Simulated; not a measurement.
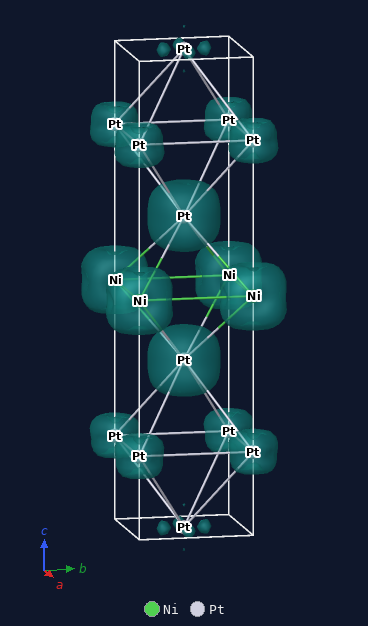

The picture shows: NiPt5. Isosurface of the spin density (up minus down) at +0.03 e/Å³ (teal), seen slightly off an axis. Sticks mark near contacts.

Space group P4/mmm; a structure generated by program, which may or may not match a known phase; spin-polarised.

These are results of an electronic-structure code, DFT PBE, scalar-relativistic, plane waves, PAW, not measurements.

Question: Which atoms carry the moments, and with what signs?

Answer: The largest spin moments sit on Ni: +0.8 μB in one cell of 6 atoms, with smaller moments on other sites: Pt (up to +0.25 μB): parallel main moments (a ferromagnetic arrangement) in this solution. The cell of the calculation (6 atoms) carries 1.5 μB of net spin moment.

The PBE cell relaxation behind this (6 atoms in its input) took 66 s of wall time on 4 threads of Intel Xeon Platinum 8259CL (Skylake/Cascade Lake), with a peak memory of 1.2 GiB. The host was shared with other jobs. The program was a development build.
